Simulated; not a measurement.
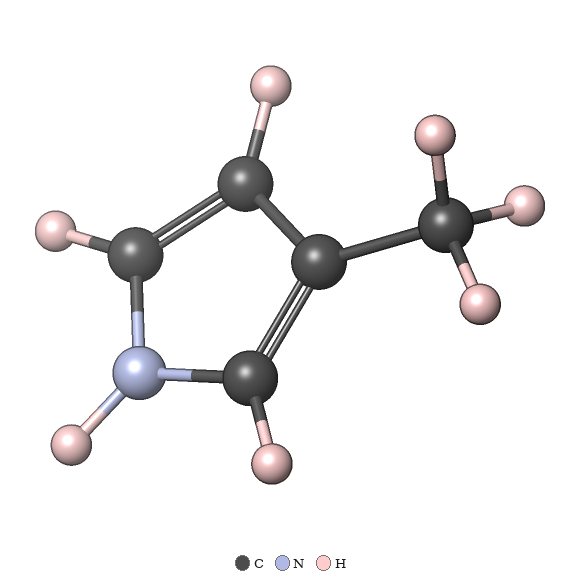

The structure as it stands in the input.

Input:

```yaml
crystal:
  periodic: [false, false, false]
  atoms:
    - {symbol: C, position_ang: [-0.454894, -0.682612, 1.762278]}
    - {symbol: C, position_ang: [-0.106634, -0.158528, 0.411832]}
    - {symbol: C, position_ang: [0.548152, -0.862178, -0.634751]}
    - {symbol: C, position_ang: [0.671011, -0.009551, -1.700779]}
    - {symbol: N, position_ang: [0.117623, 1.181878, -1.343245]}
    - {symbol: C, position_ang: [-0.357731, 1.103752, -0.065264]}
    - {symbol: H, position_ang: [0.435518, -1.004048, 2.310505]}
    - {symbol: H, position_ang: [-1.123587, -1.545951, 1.698002]}
    - {symbol: H, position_ang: [-0.955566, 0.079477, 2.362737]}
    - {symbol: H, position_ang: [0.891153, -1.885372, -0.604186]}
    - {symbol: H, position_ang: [1.105410, -0.157048, -2.676421]}
    - {symbol: H, position_ang: [0.065962, 1.993857, -1.929321]}
    - {symbol: H, position_ang: [-0.836418, 1.946337, 0.408603]}
basis:
  gaussian: {orbitals: def2-SVP}
hamiltonian: {xc: {name: r2SCAN}, dispersion: d3bjatm}
md: {timestep: 2 fs, n_steps: 50, ensemble: nvt_langevin, temperature: 700, initial_velocities: maxwell_boltzmann, friction: 0.01, seed: 986}
```

Command:

```sh
dft run in.yaml --threads 4 --pin off --events-out ev --progress --plain --max-ram 10444MiB
```

Output (its end):

```
mean field -6779.42542801 eV, -249.1392892197 hartree, gradient 2.4e-5 eV, S^2 0.000000; 1 other end points of the search recorded, 0 dependent functions left out
the calculation of the forces begins
reference -6779.42543832 eV, -249.1392895985 hartree; 22, 22 occupied and 97, 97 virtual orbitals, 1368 factors
md step    50: t =   100.00 fs  T =   439.2 K  F+E_penalty+E_count = -6779.50562738 eV  E_kin = 0.738096 eV  (51 SCF iters, 3 dispersion substeps)
Total energy: -6779.50563769 eV, -249.1422368711 hartree
Atom 0 at    -0.526325    -0.319316     1.971983 Å, force     0.694822     0.348659     0.535323 eV/Å
Atom 1 at    -0.192582     0.028455     0.559085 Å, force     0.354298    -0.927943     0.102495 eV/Å
Atom 2 at     0.594180    -0.744658    -0.371499 Å, force    -1.970608     3.274683    -1.139994 eV/Å
Atom 3 at     0.447756    -0.000373    -1.560365 Å, force     1.709164    -1.734867    -3.305811 eV/Å
Atom 4 at    -0.326130     1.107104    -1.408135 Å, force     0.651587    -1.655899     1.145291 eV/Å
Atom 5 at    -0.693098     1.113409    -0.115204 Å, force    -0.718129     1.151395     1.564244 eV/Å
Atom 6 at     0.342272    -0.091603     2.678999 Å, force    -0.993865    -0.121811    -0.555933 eV/Å
Atom 7 at    -0.727514    -1.405073     2.065126 Å, force    -0.139178     0.273505     0.080222 eV/Å
Atom 8 at    -1.431162     0.272192     2.240862 Å, force     0.437584    -0.411428     0.361718 eV/Å
Atom 9 at     1.105650    -1.640680    -0.173267 Å, force     0.709413    -1.329146    -0.011412 eV/Å
Atom 10 at     0.747559    -0.211279    -2.663773 Å, force    -0.096229     0.041263     2.053099 eV/Å
Atom 11 at    -0.375575     1.886652    -2.009636 Å, force    -0.116789     0.807389    -0.983182 eV/Å
Atom 12 at    -1.158042     1.983163     0.320264 Å, force    -0.522070     0.284201     0.153941 eV/Å
Dipole moment:    -0.053270     0.295125    -0.214963 e Å
```

Self-consistency was reached.

The run behind this (13 atoms in its input) needed 1.8 min (wall time) on 4 threads of Arm Neoverse V1. The host was shared with other jobs. The program was a development build.
